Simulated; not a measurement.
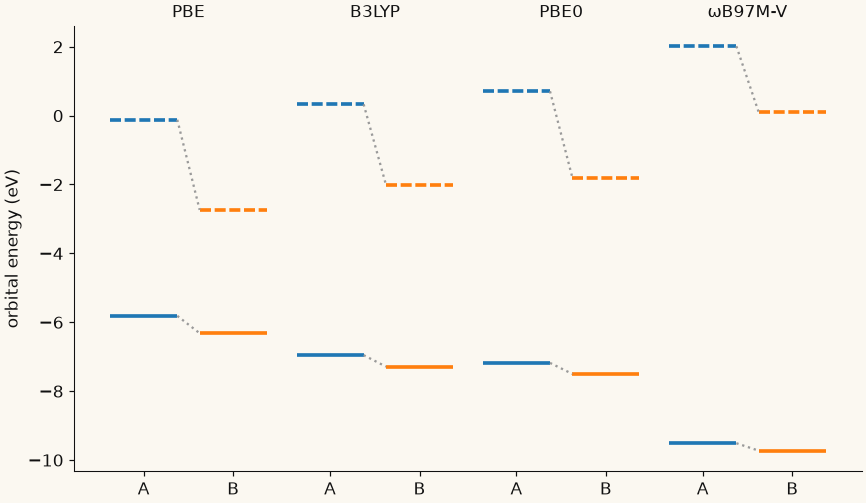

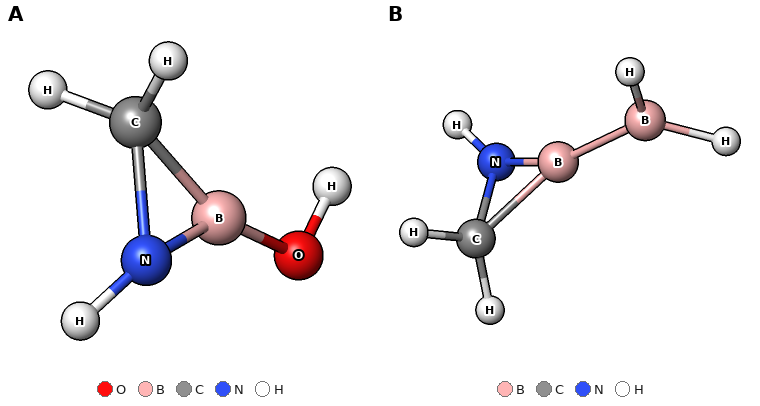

One change: A, CH₄BNO (SMILES OB1CN1), becomes B, CH₅B₂N (SMILES BB1CN1). OH on B is replaced by BH₂. HOMO (solid) and LUMO (dashed) computed in def2-TZVPP at PBE0-D4/def2-TZVP geometries, both minima by their frequencies, gas phase. Empty levels above zero depend strongly on the basis.

### What does the change do to HOMO and LUMO?

PBE: the HOMO falls by 0.50 eV, the LUMO falls by 2.62 eV, and the separation goes from 5.69 to 3.58 eV. B3LYP: the HOMO falls by 0.33 eV, the LUMO falls by 2.34 eV, and the separation goes from 7.28 to 5.28 eV. PBE0: the HOMO falls by 0.32 eV, the LUMO falls by 2.51 eV, and the separation goes from 7.89 to 5.70 eV. ωB97M-V: the HOMO falls by 0.22 eV, the LUMO falls by 1.92 eV, and the separation goes from 11.53 to 9.82 eV.

### Do the functionals agree on the effect?

They agree on the direction for both levels; the HOMO shift lies between −0.50 and −0.22 eV and the LUMO shift between −2.62 and −1.92 eV, while the separations themselves differ by up to 6.2 eV between functionals.
